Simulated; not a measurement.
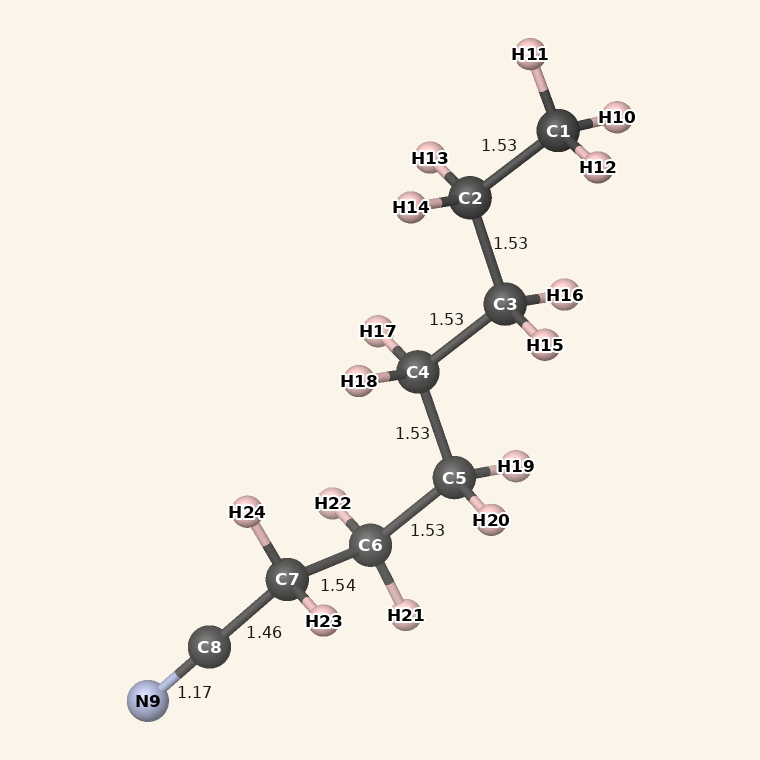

The numbers beside the sticks are distances in Å. Sticks don't show bond order. The computed structure is the end point of a PBE-D4/def2-SVP optimisation. No frequency run is at hand to confirm it as a minimum.

> Which of the marked bonds are single, double, triple or aromatic?

C1–C2 single; C2–C3 single; C3–C4 single; C4–C5 single; C5–C6 single; C6–C7 single; C7–C8 single; C8–N9 triple.

> Write the SMILES.

CCCCCCCC#N

Run time: the calculation behind this (24 atoms in its input) took 29 s (wall time) on one NVIDIA H100 GPU, with 5 threads of AMD EPYC 7R13. The host and GPU were shared, and the program was a development build.
